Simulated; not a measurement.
# Relaxing random alloy of the zinc-blende AlAs-InAs line, x = 0.125 (64 atoms)

How does random alloy of the zinc-blende AlAs-InAs line, x = 0.125 (64 atoms) relax, and what do bonds, charges and levels look like afterwards?

Program: an electronic-structure code. Level of theory: Kohn-Sham DFT, PBE, PAW (set soft_2), plane waves. Results are calculated unless marked as measured.

## (1) Set-up

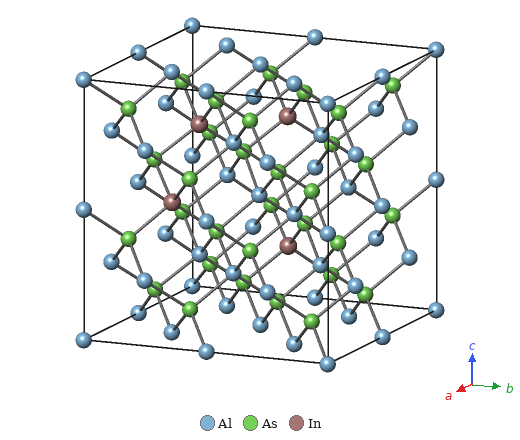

The starting structure, seen slightly off an axis (aluminium light blue, arsenic green, indium brown). Bonds to atoms that aren't drawn are left out. Some periodic images of atoms are drawn too.

The cell holds 64 atoms: 28 Al, 32 As and 4 In. Cell: a = 11.575 Å, b = 11.575 Å, c = 11.575 Å, α = 90.0°, β = 90.0°, γ = 90.0°. It derives from AlAs (zinc-blende AlAs-InAs) and InAs, repeated 2×2×2. Zinc-blende AlAs-InAs: 64 atoms, 4 of 32 Al sites given to In at random, cell and internal coordinates interpolated linearly between the end members (Vegard's rule); not relaxed, displaced by a Gaussian of 0.02 Å. Lattice constants are starting values near those of PBE.

Before any run, some limits are plain. The host structure and its lattice constant were typed by rule, without a check against the phase diagram.

## (2) Single point at the start

A single point comes first, to see the forces before anything moves.

input.yaml reads:

```yaml
crystal:
  lattice:
    - [11.575, 0.0, 0.0]
    - [0.0, 11.575, 0.0]
    - [0.0, 0.0, 11.575]
  atoms:
    - { symbol: Al, position: [0.00281, 0.99894, 0.99909] }
    - { symbol: As, position: [0.12315, 0.1265, 0.12102] }
    - { symbol: Al, position: [0.00301, 0.24868, 0.25055] }
    - { symbol: As, position: [0.12457, 0.37753, 0.37144] }
    - { symbol: Al, position: [0.24944, 0.99934, 0.25196] }
    - { symbol: As, position: [0.3731, 0.1247, 0.37348] }
    - { symbol: Al, position: [0.25007, 0.25101, 0.9981] }
    - { symbol: As, position: [0.37698, 0.37656, 0.12587] }
    - { symbol: Al, position: [0.00156, 0.99882, 0.49979] }
    - { symbol: As, position: [0.12338, 0.12454, 0.62592] }
    - { symbol: Al, position: [0.9988, 0.24931, 0.74881] }
    - { symbol: As, position: [0.12354, 0.37384, 0.87498] }
    - { symbol: Al, position: [0.24807, 0.00041, 0.75287] }
    - { symbol: As, position: [0.37628, 0.12467, 0.87347] }
    - { symbol: Al, position: [0.24871, 0.25292, 0.50009] }
    - { symbol: As, position: [0.3739, 0.37533, 0.62863] }
    - { symbol: Al, position: [0.00021, 0.50107, 0.00052] }
    - { symbol: As, position: [0.12439, 0.62303, 0.1244] }
    - { symbol: Al, position: [0.99964, 0.75101, 0.25145] }
    - { symbol: As, position: [0.12661, 0.87549, 0.37653] }
    - { symbol: In, position: [0.2487, 0.50216, 0.25089] }
    - { symbol: As, position: [0.37448, 0.62584, 0.37487] }
    - { symbol: Al, position: [0.25196, 0.75263, 0.00378] }
    - { symbol: As, position: [0.37259, 0.8725, 0.12413] }
    - { symbol: Al, position: [0.00028, 0.50151, 0.50055] }
    - { symbol: As, position: [0.12151, 0.62447, 0.62643] }
    - { symbol: Al, position: [0.0004, 0.75132, 0.74962] }
    - { symbol: As, position: [0.12465, 0.87532, 0.87571] }
    - { symbol: In, position: [0.25034, 0.50021, 0.74884] }
    - { symbol: As, position: [0.37565, 0.62521, 0.87695] }
    - { symbol: Al, position: [0.25207, 0.75032, 0.49935] }
    - { symbol: As, position: [0.3739, 0.87573, 0.62513] }
    - { symbol: Al, position: [0.49941, 8.0e-05, 0.99893] }
    - { symbol: As, position: [0.62621, 0.12423, 0.12712] }
    - { symbol: Al, position: [0.5007, 0.25103, 0.24811] }
    - { symbol: As, position: [0.62529, 0.37628, 0.37335] }
    - { symbol: Al, position: [0.74954, 6.0e-05, 0.24763] }
    - { symbol: As, position: [0.87554, 0.12646, 0.37351] }
    - { symbol: Al, position: [0.75061, 0.24773, 0.99993] }
    - { symbol: As, position: [0.87221, 0.37694, 0.12571] }
    - { symbol: Al, position: [0.49996, 0.99866, 0.5022] }
    - { symbol: As, position: [0.6284, 0.12179, 0.62714] }
    - { symbol: In, position: [0.50281, 0.25058, 0.74793] }
    - { symbol: As, position: [0.62649, 0.37469, 0.87396] }
    - { symbol: Al, position: [0.74787, 0.00095, 0.75137] }
    - { symbol: As, position: [0.87392, 0.1259, 0.87302] }
    - { symbol: In, position: [0.75139, 0.25008, 0.49968] }
    - { symbol: As, position: [0.87482, 0.3765, 0.6263] }
    - { symbol: Al, position: [0.50091, 0.50024, 0.00013] }
    - { symbol: As, position: [0.62607, 0.6254, 0.12618] }
    - { symbol: Al, position: [0.49946, 0.74579, 0.25179] }
    - { symbol: As, position: [0.62878, 0.87576, 0.37483] }
    - { symbol: Al, position: [0.74976, 0.49979, 0.25003] }
    - { symbol: As, position: [0.87306, 0.62411, 0.37328] }
    - { symbol: Al, position: [0.75043, 0.74949, 0.00086] }
    - { symbol: As, position: [0.8747, 0.8767, 0.12537] }
    - { symbol: Al, position: [0.50379, 0.49672, 0.49888] }
    - { symbol: As, position: [0.62656, 0.62937, 0.62457] }
    - { symbol: Al, position: [0.50008, 0.74961, 0.7523] }
    - { symbol: As, position: [0.6245, 0.87618, 0.87445] }
    - { symbol: Al, position: [0.7478, 0.50054, 0.75087] }
    - { symbol: As, position: [0.87723, 0.62481, 0.87393] }
    - { symbol: Al, position: [0.75097, 0.75042, 0.50048] }
    - { symbol: As, position: [0.87487, 0.877, 0.62564] }
kpoints:
  mp_grid: { grid: [2, 2, 2] }
hamiltonian:
  xc: pbe
scf:
  occupations: { method: fermi_dirac, width: 0.1 }
output:
  forces: true
```

Command:

```console
$ dft run input.yaml --threads 6 --pin off --max-ram 102400MiB --backend cuda --events-out ev --progress --plain --runs-dir out
```

Numbers of over 12 decimals in the logs are rounded to 6 here.

Output:

```text
Engine: dft, x86_64-unknown-linux-gnu
Pseudopotentials: kind: paw
Pseudopotential: Al, paw, valence charge 3, recommended cutoff 420 eV (normal), Al.paw
Pseudopotential: As, paw, valence charge 15, recommended cutoff 420 eV (normal), As.paw
Pseudopotential: In, paw, valence charge 13, recommended cutoff 420 eV (normal), In.paw
Functional definition: PBE
  parameter kappa = 0.804
  parameter beta = 0.066725
  exchange = pbe_x(kappa = kappa, mu = beta*pi^2/3)
  correlation = pbe_c(beta = beta)
concurrent solve slots: 4 of 6 are kept, ahead of what memory takes: no pass of the eigensolver takes more rounds on 4
device memory: the entry about to start is reckoned to put 16.8 GiB on a device that reports 72.3 GiB free
GPU FFT provider: cuFFT
GPU libraries: cuBLAS 13.8.2, cuFFT 12.4.0, cuSOLVER 12.3.4
Crystal: 64 atoms, lattice volume = 1550.826 Å³
Basis set: ecut = 420 eV, 30551 PW (Γ), exchange–correlation on 160×160×160 points (8 copies of the dense FFT grid, shifted against one another)
Bands: 372, of which v1, the nominal top of the filled ones, is band 308 counted from 1 (307 counted from 0)
Symmetry: 1 space group operations
Space group: P1 (ITA 1), of the structure as read, at distance tolerance 1.2e-4 Å
k-points: 8
Non-local potential: Al, projectors of the file, l = 0: 2, l = 1: 2, l = 2: 1
Non-local potential: As, projectors of the file, l = 0: 2, l = 1: 2, l = 2: 3, l = 3: 1
Non-local potential: In, projectors of the file, l = 0: 2, l = 1: 2, l = 2: 2, l = 3: 2
PAW form: soft (Blöchl's): semilocal exchange-correlation on the pseudo side does not see the compensation charge
PAW one-centre angular grid: Al, 110 points (default); XC on 64 Gauss nodes
PAW one-centre angular grid: As, 590 points (default); XC on 64 Gauss nodes
PAW one-centre angular grid: In, 590 points (default); XC on 64 Gauss nodes
Initial density: superposition of atomic densities (neutral atoms: chi_scale 0, normalization atom), corrected by the library's trained network
Initial wavefunctions: pseudopotential atomic-orbital guess
GPU buffer pool allocated for 512000 grid points (all kernels)
GPU transforms: local potential and band sums: pruned to the plane-wave sphere, on 80×80×80
Functional: x = pbe(κ = 0.804, μ = 0.219515), c = pbe(β = 0.066725)
SCF iter   1: F=—  HF=-192864.926496 eV  |F-HF|=—  |Δ(HF+E_count)|=         —  Δρ=1.90e-3  dr2=1.14e-1  ethr=1.77e-3  ⟨swp⟩=6.6  Hψ=11668  notcnv=0
preconditioner: auto → Resta (q_TF=auto, 2.339 Å⁻¹)  ε∞=3.9  [insulator: Δε(μ)=1.364 eV  Ē_g=9.460 eV  σ=0.100 eV  W_gap=1.00  n_scr=340 (ndim 8)  ℏωp=16.2 eV  f_vac=0.018  D(μ)=0.02/eV (n_scr^D=0)  ε∞_Penn≈3.9]
SCF iter   2: F=—  HF=-192864.897291 eV  |F-HF|=—  |Δ(HF+E_count)|=   2.92e-2  Δρ=9.33e-4  dr2=2.72e-2  ethr=1.85e-5  ⟨swp⟩=2.0  Hψ=3898  notcnv=0  defer=3
SCF iter   3: F=—  HF=-192864.894318 eV  |F-HF|=—  |Δ(HF+E_count)|=   2.97e-3  Δρ=2.37e-4  dr2=1.45e-3  ethr=4.42e-6  ⟨swp⟩=2.0  Hψ=3842  notcnv=0  defer=3
SCF iter   4: F=—  HF=-192864.895970 eV  |F-HF|=—  |Δ(HF+E_count)|=   1.65e-3  Δρ=9.88e-5  dr2=3.29e-4  ethr=2.36e-7  ⟨swp⟩=2.0  Hψ=5300  notcnv=0  defer=3
SCF iter   5: F=—  HF=-192864.893521 eV  |F-HF|=—  |Δ(HF+E_count)|=   2.45e-3  Δρ=4.56e-5  dr2=4.66e-5  ethr=5.35e-8  ⟨swp⟩=2.0  Hψ=5300  notcnv=0  defer=3
SCF iter   6: F=—  HF=-192864.897416 eV  |F-HF|=—  |Δ(HF+E_count)|=   3.90e-3  Δρ=1.12e-5  dr2=2.44e-6  ethr=7.57e-9  ⟨swp⟩=2.0  Hψ=3864  notcnv=0  defer=3
SCF iter   7: F=—  HF=-192864.897420 eV  |F-HF|=—  |Δ(HF+E_count)|=   4.35e-6  Δρ=3.70e-6  dr2=4.62e-7  ethr=3.96e-10  ⟨swp⟩=2.0  Hψ=5264  notcnv=0  defer=3
SCF iter   8: F=-192864.897421 eV  HF=-192864.897421 eV  |F-HF|=2.60e-8  |Δ(HF+E_count)|=   1.94e-7  Δρ=1.04e-6  dr2=1.85e-8  ethr=1.62e-11  ⟨swp⟩=4.0  Hψ=9399  notcnv=0
SCF 1 converged in 8 iterations: F = -192864.897421 eV  dr2 = 1.85e-8
  greatest PAW one-centre occupation: 0.999 electrons in one spin orbital (limit 2), on the As atom at site 15 (counted from 0), in its partial waves of l = 2
SCF converged after 8 iterations
Free energy (F): -192864.897421 eV
Harris-Foulkes:  -192864.897421 eV  (|F-HF|=2.60e-8)
Internal energy: -192864.895998 eV  (E = F + TS)
E sigma→0 (E₀):  -192864.896709 eV
Entropy (-TS):   -0.001422 eV (-0.022 meV/atom)
Fermi energy:    6.920660 eV
--- Per-component energies (eV) ---
  E_band       = -8972.108071
  E_kinetic    = 4904.298267
  E_local      = -75679.341369  (includes V_loc(G=0)·N_el)
  E_nonlocal   = -19695.851628
  E_hartree    = 39574.029833
  E_xc         = -4497.356649
  E_vxc        = -3730.676090  (∫ρ·V_xc dr)
  E_paw        = -88447.860196  (= ΣΔE_a)
  E_vpaw       = 6081.399505  (= ΣTr[D̂ρ^β])
  E_aug_tail   = 0.000333  (compensation charges beyond the density's cutoff)
  E_ewald      = -49022.814589
  E_smearing   = -0.001422  (= −TS)
  E_closure    = -0.000000  (closes the sum)
  Σ components = -192864.897421   (vs F -192864.897421, Δ=0.00e0)
--- Forces (eV/Å), atoms counted from 1 ---
  atom   1  Al    -0.45422700     0.15805051    -0.04221705
  atom   2  As     0.37847230    -0.15273185     0.34422028
  atom   3  Al    -0.37354180     0.17485419    -0.23733182
  atom   4  As    -0.94133468    -1.08074013     1.36910281
  atom   5  Al    -0.10831401     0.10798895    -0.42133391
  atom   6  As     0.28101369     0.18029961     0.26200825
  atom   7  Al     0.16210599    -0.03031485     0.08910637
  atom   8  As     0.54035280    -0.83246245    -0.92508368
  atom   9  Al    -0.23325382     0.18444920    -0.02768974
  atom  10  As     0.18712178     0.10340387    -0.11075338
  atom  11  Al    -0.00578531     0.11183491     0.08143382
  atom  12  As    -0.70635719    -0.63890145     0.70822402
  atom  13  Al     0.11925784     0.01221248    -0.20505020
  atom  14  As    -0.84909960    -0.63984955     0.87993377
[...]
atom  63  Al     0.17530180     0.12159973    -0.10031940
  atom  64  As     0.00538007    -0.08377190     0.00715059
  max |Σ_I F_I| component: 1.79e-6 eV/Å
```

Wall time 3.9 s (1 × NVIDIA H100 80GB HBM3 with 6 threads of AMD EPYC 7R13 (Zen 3), shared host); peak memory 1.4 GiB; 8.1 s of CPU time.

That memory is the host's; the program planned up to 16.8 GiB on the GPU.

The run gave:

* free energy: -192864.8974 eV
* free energy per atom: -3013.5140 eV/atom
* SCF cycles: 8
* r.m.s. force component: 0.4583 eV/Å
* longest force: 2.305 eV/Å
* Fermi energy: 6.921 eV

The r.m.s. force component of 0.46 eV/Å sets the starting point.

Length of the force by element:

```
element  coordination  atoms  mean length of the force (eV/Å)  spread   least   most
     Al           all     28                            0.298   0.146   0.133  0.694
     As           all     32                            0.862   0.632  0.0842   2.31
     In           all      4                            0.383   0.181   0.149  0.619
```

## (3) Cell and atoms relaxed

The cell is relaxed with the atoms, since the starting lattice needn't suit this functional.

Changes to input.yaml since step 2:

```diff
@@ -15 +15,5 @@
   forces: true
+relax:
+  f_tol: 0.04
+  max_steps: 150
+  cell: {}
```

Output:

```text
[...]
GPU FFT provider: cuFFT
GPU libraries: cuBLAS 13.8.2, cuFFT 12.4.0, cuSOLVER 12.3.4
Crystal: 64 atoms, lattice volume = 1550.826 Å³
Basis set: ecut = 420 eV, 30551 PW (Γ), exchange–correlation on 160×160×160 points (8 copies of the dense FFT grid, shifted against one another)
Bands: 372, of which v1, the nominal top of the filled ones, is band 308 counted from 1 (307 counted from 0)
Symmetry: 1 space group operations
[...]
k-points: 8
[...]
GPU buffer pool allocated for 512000 grid points (all kernels)
[...]
SCF iter   1: F=—  HF=-192864.926496 eV  |F-HF|=—  |Δ(HF+E_count)|=         —  Δρ=1.90e-3  dr2=1.14e-1  ethr=1.77e-3  ⟨swp⟩=6.6  Hψ=11668  notcnv=0
[...]
SCF iter   8: F=-192864.897421 eV  HF=-192864.897421 eV  |F-HF|=2.60e-8  |Δ(HF+E_count)|=   1.94e-7  Δρ=1.04e-6  dr2=1.85e-8  ethr=1.62e-11  ⟨swp⟩=4.0  Hψ=9399  notcnv=0
SCF 1 converged in 8 iterations: F = -192864.897421 eV  dr2 = 1.85e-8
[...]
relax step   1: F+E_penalty+E_count = -192864.89742063 eV  Δ(F+E_penalty+E_count) = +0.000e0 eV  max|allowed force component| = 2.280e0 eV/Å  Δτ_max = 0.0000 Å  P = +0.246 GPa  Ω = 1550.826 Å³  (8 SCF iters, dr2 threshold 1.00e-7 eV, accepted)
[...]
relax step   2: F+E_penalty+E_count = -192866.66362539 eV  Δ(F+E_penalty+E_count) = -1.766e0 eV  max|allowed force component| = 1.885e-1 eV/Å  Δτ_max = 0.1949 Å  P = -0.319 GPa  Ω = 1553.704 Å³  energy of the carried Pulay correction = -5.055e-4 eV  (7 SCF iters, dr2 threshold 6.40e-6 eV, accepted)
[...]
relax step   3: F+E_penalty+E_count = -192866.70330592 eV  Δ(F+E_penalty+E_count) = -3.968e-2 eV  max|allowed force component| = 1.536e-2 eV/Å  Δτ_max = 0.0313 Å  P = -0.067 GPa  Ω = 1547.418 Å³  energy of the carried Pulay correction = +5.997e-4 eV  (6 SCF iters, dr2 threshold 2.22e-6 eV, accepted)
[...]
relax step   4: F+E_penalty+E_count = -192866.70423759 eV  Δ(F+E_penalty+E_count) = -9.317e-4 eV  max|allowed force component| = 2.896e-3 eV/Å  Δτ_max = 0.0042 Å  P = +0.002 GPa  Ω = 1545.787 Å³  energy of the carried Pulay correction = +8.872e-4 eV  (6 SCF iters, dr2 threshold 1.62e-8 eV, accepted)
[...]
relax step   5: F+E_penalty+E_count = -192866.70313362 eV  Δ(F+E_penalty+E_count) = +1.104e-3 eV  max|allowed force component| = 2.900e-3 eV/Å  Δτ_max = 0.0000 Å  P = +0.001 GPa  Ω = 1545.787 Å³  stress off target by 4.34e-3 GPa  SCF on the basis re-selected at this cell (its energy is not comparable with the rows above)  (4 SCF iters)
basis re-selected at this cell: Δ(F+E_penalty+E_count) = +1.104e-3 eV, ΔP = -0.001 GPa vs the last step (what re-selecting the basis moved, of the pressure what is left beyond the Pulay correction that the steps carried, after the strain that the cell walked since its last selection, [...]
SCF converged after 4 iterations
Free energy (F): -192866.703134 eV
[...]
Internal energy: -192866.701766 eV  (E = F + TS)
E sigma→0 (E₀):  -192866.702450 eV
Entropy (-TS):   -0.001367 eV (-0.021 meV/atom)
Fermi energy:    6.944191 eV
[...]
--- Forces (eV/Å), atoms counted from 1 ---
  atom   1  Al    -0.00032934    -0.00133548     0.00185184
  atom   2  As     0.00001971     0.00104323     0.00059850
  atom   3  Al    -0.00013555    -0.00200976     0.00125500
  atom   4  As    -0.00140919     0.00024629     0.00077992
  atom   5  Al    -0.00091466    -0.00162125    -0.00003415
  atom   6  As     0.00083137     0.00117779     0.00000988
  atom   7  Al    -0.00113445    -0.00077404     0.00078767
  atom   8  As     0.00067888    -0.00101625    -0.00245641
  atom   9  Al    -0.00054750    -0.00089074    -0.00086308
  atom  10  As     0.00129976     0.00070507     0.00035433
  atom  11  Al    -0.00048444    -0.00058458     0.00238063
  atom  12  As    -0.00044794     0.00051902    -0.00054145
  atom  13  Al     0.00084606    -0.00216150     0.00054483
  atom  14  As    -0.00161618    -0.00040922    -0.00011464
[...]
atom  63  Al     0.00003975     0.00105129    -0.00082550
  atom  64  As     0.00008494     0.00019766    -0.00163774
  max |Σ_I F_I| component: 1.85e-6 eV/Å
--- Stress (GPa, compression-positive) ---
        0.000298       0.003076      -0.001714
        0.003076       0.001605       0.000177
       -0.001714       0.000177       0.000406
  P = ⅓ Tr σ = 0.0008 GPa (0.008 kbar)
--- Band table (eV; the first three rows and the last of 8) ---
[...]
--- Relaxed structure (4 steps of the walk, 4 accepted, 1 SCFs on fresh bases) ---
  F+E_penalty+E_count = -192866.70313362 eV   max|allowed force component| = 2.900e-3 eV/Å   (the final SCF, on the basis selected at the relaxed cell)
  cell:  # Å, volume = 1545.7869 Å³
    - [11.560331, 0.000222927, 0.000827526]
    - [0.000222927, 11.563324, -1.123029923865689e-5]
    - [0.000827526, -1.123029923865689e-5, 11.563696]
  atoms:
    - { symbol: Al, position: [-0.000151166, 1.000034, 0.999856] }
    - { symbol: As, position: [0.124674, 0.123315, 0.126126] }
    - { symbol: Al, position: [-9.618599183637663e-5, 0.247913, 0.248403] }
    - { symbol: As, position: [0.116571, 0.368209, 0.381278] }
[...]
- { symbol: As, position: [0.875179, 0.875248, 0.624421] }
```

The job ended after 20 s (1 × NVIDIA H100 80GB HBM3 with 6 threads; peak memory 1.5 GiB; 36 s of CPU time).

That memory is the host's; the program planned up to 16.8 GiB on the GPU.

The program notes that the band table was not solved further than the SCF left it.

The steps of the relaxation:

```
step  energy less that of the first step (eV)  largest force component (eV/Å)  pressure (GPa)  volume (Å³)
   1                                   0.0000                          2.2797            0.25      1550.83
   2                                  -1.7662                          0.1885           -0.32      1553.70
   3                                  -1.8059                          0.0154           -0.07      1547.42
   4                                  -1.8068                          0.0029            0.00      1545.79
  5*                                  -1.8057                          0.0029            0.00      1545.79
```

Relaxation steps marked * repeat the geometry before them on a plane-wave basis chosen anew for their cell, so energy and pressure can jump there.

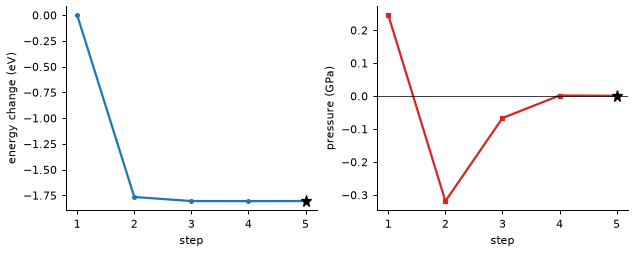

Energy and pressure along the relaxation. Stars mark steps on a basis chosen anew.

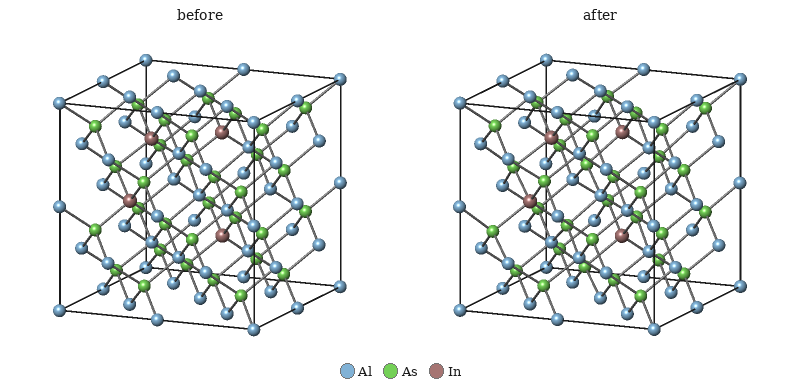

The structure before and after the relaxation, drawn at the same scale. Bonds to atoms that aren't drawn are left out.

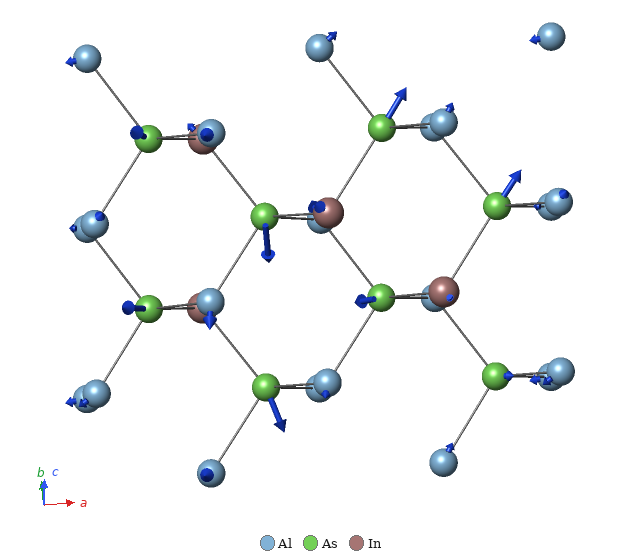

Displacements in the relaxation, exaggerated, measured against the changing cell; the longest in the cell stands for 0.21 Å. Drawn is a slice 5 Å thick, seen at a slant to the ac plane. Bonds to atoms that aren't drawn are left out.

```
     cell as run  before   after  change
           a (Å)  11.575  11.560  -0.1 %
           b (Å)  11.575  11.563  -0.1 %
           c (Å)  11.575  11.564  -0.1 %
volume (Å³/atom)   24.23   24.15  -0.3 %
```

The atoms that moved most (Å, as changes of fractional coordinates times the final cell):

```
atom      dx      dy      dz  length
As16   0.014   0.000  -0.211   0.212
 As4  -0.092  -0.108   0.114   0.182
As14  -0.103  -0.097   0.101   0.174
As26  -0.040   0.115  -0.102   0.159
As38   0.076  -0.117  -0.071   0.157
 As8   0.051  -0.095  -0.108   0.152
As18  -0.072   0.107  -0.073   0.149
As44   0.082   0.087   0.086   0.147
```

The relaxation changed the energy by -28.2 meV/atom, and atoms moved by 0.083 Å r.m.s., 0.21 Å at most.

(Part 1 of 3 ends here.)

[Logs are printed without paths, hosts, clocks, repeated set-up lines and the standing remarks that a program may print on its own settings, such as how far it seeks lower states.]

[Hosts, paths, dates, database ids (printed as entryN), source tags and the programs' standing remarks are cut or masked in the printed files.]
